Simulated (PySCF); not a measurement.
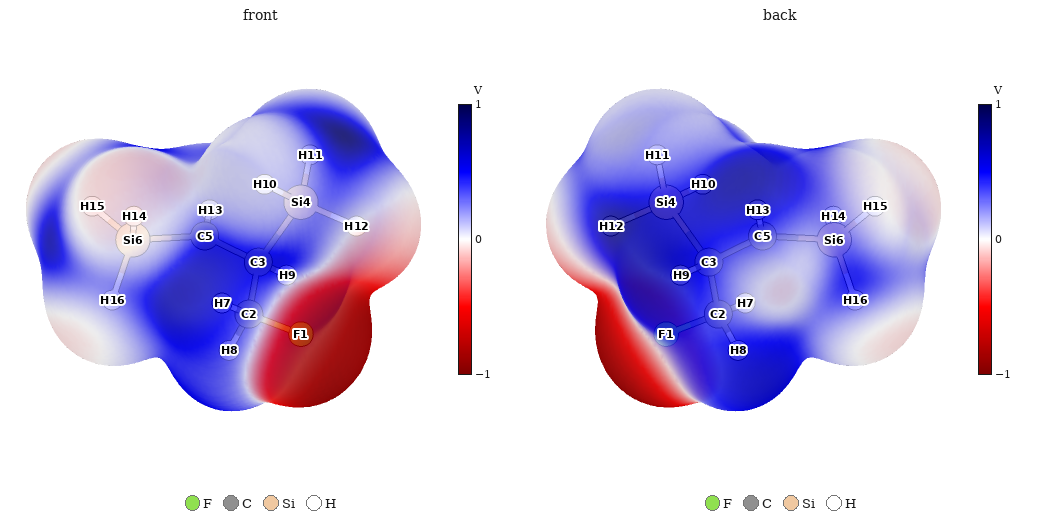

C3H10FSi2 (doublet). The electrostatic potential painted on the density surface at 0.001 e/bohr³, seen from the front and from behind; red is negative and blue positive.

Geometry: GFN2-xTB.

The calculation used UKS B3LYP, pcH-1 on C F H Si, non-relativistic, mean-field spin-orbit, GIAO (PySCF 2.14.0, density-fitted response routines).

```xyz
16

F    -2.0974   -1.3034   -1.0543
C    -0.7518   -1.0731   -0.8767
C    -0.4824   -0.5373    0.5147
Si   -1.5526    1.0635    0.8218
C     0.9125   -0.1807    0.7494
Si    2.1500    0.2930   -0.5373
H    -0.4481   -0.3605   -1.6482
H    -0.2477   -2.0312   -1.0459
H    -0.8338   -1.2714    1.2485
H    -1.1142    2.0611   -0.1517
H    -1.2711    1.4856    2.1933
H    -2.9648    0.7308    0.6594
H     1.1961   -0.1362    1.7912
H     1.7208    1.4638   -1.3224
H     3.4050    0.6038    0.1455
H     2.3719   -0.7987   -1.4989
```

> Where is the surface potential most negative and most positive?

The most negative region (about −0.9 V, or −21 kcal/mol for a unit charge) lies over F1, the most positive (about +0.8 V, or +18 kcal/mol for a unit charge) over Si4.

Timing: the PySCF run behind this (16 atoms in its input) needed 81 s of wall time on one thread of Arm Neoverse V2, with a peak memory of 0.96 GiB. The host was shared with other jobs, which can slow a run.
